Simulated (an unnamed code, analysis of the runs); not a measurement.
# Scatterers in a linear Hf chain, part 5 of 7

Aim: how strongly do single defects scatter electrons in this chain?

unnamed code; DFT PBE, plane waves, PAW; relaxation of a chain's period (the session's first sound run).

So far, conductance of the junction (G₀): step 5 (transmission between the leads, 12 atoms, defect one Hf …) 2.69.

### Step 8. The open system, 16 atoms, defect CCCC set into the chain

This step: DFT PBE, plane waves, PAW; transmission of a junction in a chain (unnamed code).

The transmission is computed for this geometry in the same way.

input.yaml reads:

```yaml
crystal:
  lattice:
    - [7.5, 0.0, 0.0]
    - [0.0, 7.5, 0.0]
    - [0.0, 0.0, 36.5269102285]
  atoms:
    - { symbol: Hf, position: [0.5, 0.5, 0.0], spin: 0.06 }
    - { symbol: Hf, position: [0.5, 0.5, 0.071187037], spin: 0.06 }
    - { symbol: Hf, position: [0.5, 0.5, 0.142374074], spin: 0.06 }
    - { symbol: Hf, position: [0.5, 0.5, 0.213561112], spin: 0.06 }
    - { symbol: Hf, position: [0.5, 0.5, 0.2805397922], spin: 0.2 }
    - { symbol: Hf, position: [0.5, 0.5, 0.358330568] }
    - { symbol: Hf, position: [0.5, 0.5, 0.4240599324] }
    - { symbol: Hf, position: [0.5, 0.5, 0.6438505784] }
    - { symbol: Hf, position: [0.5, 0.5, 0.7102414465] }
    - { symbol: Hf, position: [0.5, 0.5, 0.786438888], spin: 0.06 }
    - { symbol: Hf, position: [0.5, 0.5, 0.857625926], spin: 0.06 }
    - { symbol: Hf, position: [0.5, 0.5, 0.928812963], spin: 0.06 }
    - { symbol: C, position: [0.5, 0.5, 0.4813221969] }
    - { symbol: C, position: [0.5, 0.5, 0.5156301612] }
    - { symbol: C, position: [0.5, 0.5, 0.5522352525] }
    - { symbol: C, position: [0.5, 0.5, 0.58655302] }
magnetization:
  spin_polarized: true
kpoints:
  mp_grid: { grid: [1, 1, 4] }
scf:
  occupations: { method: fermi_dirac, width: 0.05 }
hamiltonian:
  xc: pbe
output:
  transmission:
    e_range: [-2, 2]
    de: 0.035
    kmesh: [1, 1]
    reduced_basis: true
    leads: [[11, 0]]
  dos: { projected: true, e_range: [-4, 3] }
  write_potential: true
  write_density: true
  volumetric_format: npy
```

On the command line:

```sh
dft run input.yaml --threads 4 --pin off --max-ram 8192MiB --backend cpu --events-out ev --progress --plain --runs-dir out
```

Numbers of over 12 decimals in the logs are rounded to 6 here.

The program printed:

```text
[...]
Crystal: 16 atoms, lattice volume = 2054.639 Å³
Basis set: ecut = 420 eV, 40147 PW (Γ)
Bands: 198, of which v1, the nominal top of the filled ones, is band 164 counted from 1 (163 counted from 0)
Symmetry: 8 space group operations
[...]
k-points: 3 of 4 (time reversal used)
[...]
Starting moments: Σ|m| = 0.62 μB on 8 of 16 sites
[...]
SCF iter   1: F=—  HF=-189622.126675 eV  |F-HF|=—  |Δ(HF+E_count)|=         —  Δρ=2.23e-2 (↑2.23e-2 ↓2.22e-2)  dr2=2.13e2  dr2_m=5.57e-3  M=0.056 μB ∫|m|=0.117 μB  β_m=0.30  ethr=3.10e-3  ⟨swp⟩=6.7  Hψ=4702  notcnv=0  defer=1
[...]
SCF iter  32: F=-189606.379198 eV  HF=-189606.379198 eV  |F-HF|=1.48e-9  |Δ(HF+E_count)|=   3.23e-9  Δρ=1.53e-7 (↑1.53e-7 ↓1.25e-7)  dr2=2.23e-9  dr2_m=2.55e-10  M=3.637 μB ∫|m|=4.649 μB  ethr=1.88e-12  ⟨swp⟩=3.8  Hψ=3478  notcnv=0
SCF 1 converged in 32 iterations: F = -189606.379198 eV  dr2 = 2.23e-9
[...]
transmission: 92 of 552 steps passed
transmission: 138 of 552 steps passed
[...]
transmission: 552 of 552 steps passed
[...]
SCF converged after 32 iterations
Magnetization: 3.6370 μB (165.8185 up, 162.1815 down)
Absolute magnetization: 4.6811 μB (∫|ρ↑−ρ↓|, with the PAW one-centre terms)
[...]
Per-site moments (μB) at R_I (Å): [(0.098214, 1.072600), (0.065793, 1.072600), (0.234099, 1.072600), (0.064645, 1.009191), (0.201193, 1.009191), (0.029915, 0.990367), (0.024691, 0.862791), (0.046904, 0.863322), (0.037637, 1.000334), (0.302368, 1.072600), (0.065569, 1.072600), (0.138923, 1.072600), (0.00205055, 0.516930), (0.00107656, 0.516930), (0.00439029, 0.517078), (-0.00119541, 0.517078)]
Free energy (F): -189606.379198 eV
[...]
Internal energy: -189606.232658 eV  (E = F + TS)
E sigma→0 (E₀):  -189606.305928 eV
Entropy (-TS):   -0.146540 eV (-9.159 meV/atom)
Fermi energy:    -0.158099 eV
[...]
--- Band table (eV; the first three rows and the last of 6) ---
  k-point 0 ↑: bands = [... 160 lower, -0.6740, -0.6049, -0.3503, -0.3503, -0.2607, -0.1937, -0.0660, -0.0139, ... 30 higher]
  k-point 1 ↑: bands = [... 160 lower, -0.6744, -0.6068, -0.3899, -0.3899, -0.2606, -0.1937, -0.0659, -0.0130, ... 30 higher]
  k-point 2 ↑: bands = [... 160 lower, -0.6442, -0.6086, -0.4410, -0.4410, -0.2606, -0.1937, -0.0659, -0.0120, ... 30 higher]
  k-point 2 ↓: bands = [... 160 lower, -0.5350, -0.4732, -0.0614, -0.0614, 0.0264, 0.0801, 0.0803, 0.1374, ... 30 higher]
--- Transmission ---
  basis      : 497 plane waves across, 46 finite elements along
  points     : 1, standing for a mesh of 1 x 1
[...]
filled         : 56.0 meV over the level at which it is neutral
    channels       : 5.000000e0 up, 4.000000e0 down
[...]
junction   : crystal 0 to crystal 0, 0.60 to 34.53 Å
    transmission   : 4.605326e-2 up, 1.148970e-1 down
[...]
conductance    : 1.1562e13 S/m² at 300 K (1.1619e13 on every other energy)
[...]
resistance     : 8.4380e-2 Ω µm² beyond half of each lead's own
```

Elapsed: 6.3 min, on 4 threads of Arm Neoverse V2, shared host; peak memory 5.9 GiB; 24 min of CPU time.

This step gave:

- energy at zero smearing: -189606.3059 eV
- total moment: 3.637 μB
- absolute moment: 4.681 μB
- transmission at the energy nearest the Fermi level, spin up: 0.04605
- transmission at the energy nearest the Fermi level, spin down: 0.1149
- step of the lead's Hamiltonian: 167 meV
- conductance of the junction: 0.08394 G₀

Table of transmission by energy, zero at the Fermi level:

| energy (eV) | spin up | spin down |
| --- | --- | --- |
| -2.0000 | 1.0e-3 | 6.0e-4 |
| -1.7550 | 9.9e-4 | 2.4e-4 |
| -1.5100 | 0.0150 | 1.5e-4 |
| -1.2650 | 0.568 | 6.8e-5 |
| -0.9850 | 1.56 | 1.54 |
| -0.9500 | 1.58 | 1.68 |
| -0.8800 | 1.40 | 1.82 |
| -0.7400 | 1.16 | 1.46 |
| -0.4950 | 1.05 | 0.326 |
| -0.2500 | 0.191 | 0.0871 |
| -0.0050 | 0.0461 | 0.115 |
| 0.2400 | 0.0370 | 0.358 |
| 0.4850 | 0.117 | 0.385 |
| 0.7650 | 1.03 | 0.214 |
| 1.0100 | 0.00193 | 1.21 |
| 1.0450 | 0.00210 | 1.36 |
| 1.2550 | 0.00275 | 0.176 |
| 1.5000 | 0.00170 | 0.00167 |
| 1.7450 | 0.00121 | 9.5e-4 |

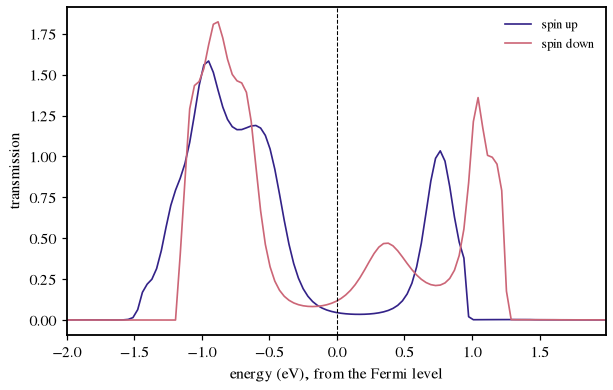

Transmission against energy.

Table of open channels of the lead by energy, zero at the Fermi level:

| energy (eV) | spin up | spin down |
| --- | --- | --- |
| -2.000 | 1 | 1 |
| -1.790 | 1 | 1 |
| -1.615 | 3 | 1 |
| -1.405 | 3 | 1 |
| -1.195 | 3 | 1 |
| -0.985 | 4 | 3 |
| -0.810 | 4 | 4 |
| -0.600 | 4 | 4 |
| -0.390 | 4 | 4 |
| -0.215 | 4 | 4 |
| -0.005 | 5 | 4 |
| 0.205 | 6 | 5 |
| 0.415 | 6 | 6 |
| 0.590 | 6 | 6 |
| 0.800 | 6 | 6 |
| 1.010 | 4 | 6 |
| 1.185 | 4 | 6 |
| 1.395 | 4 | 4 |
| 1.605 | 3 | 4 |
| 1.815 | 3 | 3 |

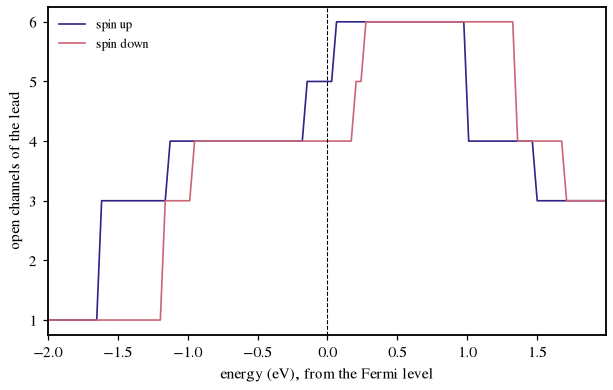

Open channels of the lead, plotted against energy.

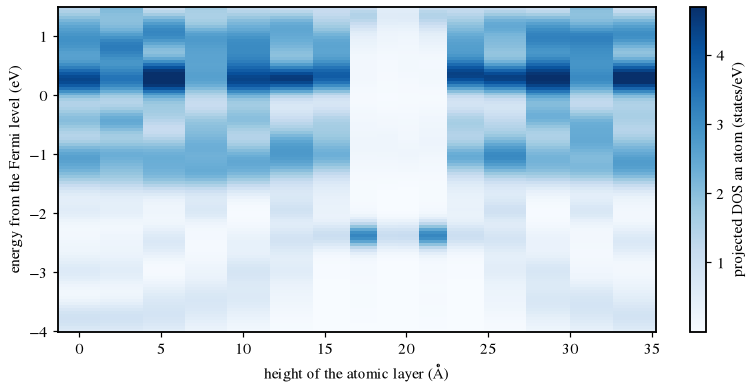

Projected DOS an atom over height of the atomic layer and energy from the Fermi level. Layers: Hf Hf Hf Hf Hf Hf Hf C C C C Hf Hf Hf Hf Hf (hydrogen named only where alone); broadened by a Gaussian of 0.15 eV, since few k-points sample the long cell.

The conductance is 0.0839 G₀, with 5 spin-up and 4 spin-down channels open in the lead. The lead's Hamiltonian steps by 167.0 meV, which the program calls too much for a lead. The largest term of the program's error estimate is 88 %.

### Step 9. Landauer integrals, 16 atoms

This step: Landauer integrals over the computed T(E), interpolated linearly between its energies (analysis of the runs above).

Numbers from this step:

```yaml
conductance_at_300_k_interpolated_from_t_e: 0.08419 G₀
thermopower_at_300_k: -12.73 μV/K
lorenz_number_over_l0: 1.103
spin_polarisation_of_the_transmission: -44.18 %
```

T(E) held rigid; rough near sharp steps of T(E). The conductance at 300 K by shift of the leads' level:

| shift of the leads' level (eV) | conductance at 300 K (G₀) |
| --- | --- |
| -1.4 | 0.110 |
| -1.2 | 0.475 |
| -1.0 | 1.48 |
| -0.8 | 1.41 |
| -0.6 | 1.05 |
| -0.4 | 0.415 |
| -0.2 | 0.114 |
| 0.0 | 0.0842 |
| 0.2 | 0.169 |
| 0.4 | 0.259 |
| 0.6 | 0.335 |
| 0.8 | 0.570 |
| 1.0 | 0.546 |
| 1.2 | 0.381 |

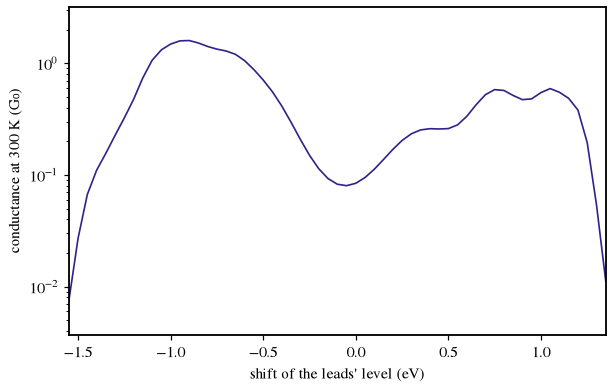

Conductance at 300 K, plotted against shift of the leads' level.

T(E) held rigid; rough near sharp steps of T(E). Thermopower at 300 K against shift of the leads' level:

| shift of the leads' level (eV) | thermopower at 300 K (μV/K) |
| --- | --- |
| -1.4 | -58.3 |
| -1.2 | -63.3 |
| -1.0 | -13.3 |
| -0.8 | 9.40 |
| -0.6 | 22.9 |
| -0.4 | 45.6 |
| -0.2 | 36.9 |
| 0.0 | -12.7 |
| 0.2 | -28.5 |
| 0.4 | -1.39 |
| 0.6 | -31.4 |
| 0.8 | 8.71 |
| 1.0 | -17.0 |
| 1.2 | 55.5 |

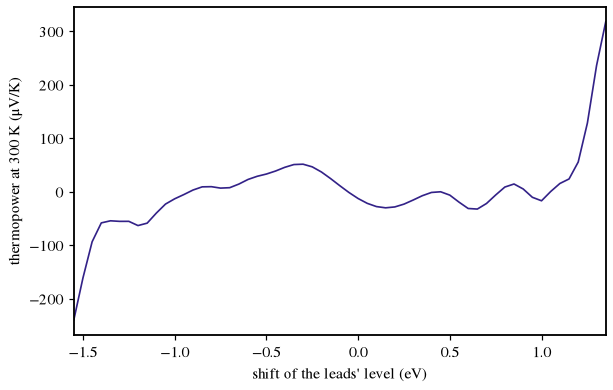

Thermopower at 300 K, plotted against shift of the leads' level.

The two levels move by half the bias each and T(E) is held rigid. Current from the zero-bias T(E) against bias:

| bias (V) | current from the zero-bias T(E) (μA) |
| --- | --- |
| 0.000 | 0 |
| 0.100 | 0.661 |
| 0.200 | 1.37 |
| 0.300 | 2.19 |
| 0.400 | 3.18 |
| 0.500 | 4.41 |
| 0.600 | 5.94 |
| 0.700 | 7.86 |
| 0.800 | 10.2 |
| 0.900 | 13.1 |
| 1.000 | 16.5 |
| 1.100 | 20.6 |
| 1.200 | 25.6 |
| 1.300 | 31.4 |
| 1.400 | 38.1 |
| 1.500 | 45.3 |
| 1.600 | 52.9 |
| 1.700 | 60.7 |
| 1.800 | 68.6 |
| 1.900 | 76.6 |
| 2.000 | 84.6 |

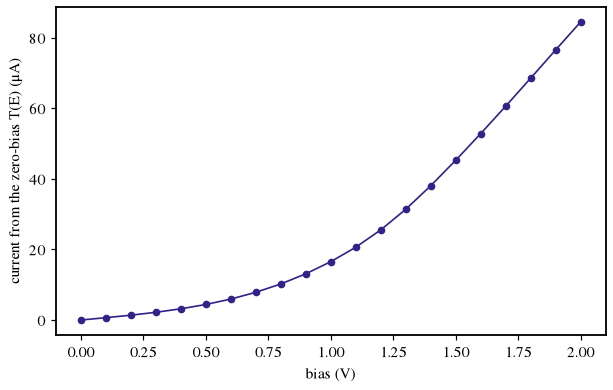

Current from the zero-bias T(E) against bias.

The thermopower is -12.7 μV/K. The Lorenz ratio is 1.10, where the Wiedemann-Franz law gives 1. Moving the level by up to 0.1 eV either way gives -28 to 11 μV/K.

(Continued in part 6 of 7.)

[Logs are printed without paths, hosts, clocks, repeated set-up lines and the standing remarks that a program may print on its own settings, such as how far it seeks lower states.]

[Hosts, paths, dates, database ids (printed as entryN), source tags and the programs' standing remarks are cut or masked in the printed files.]
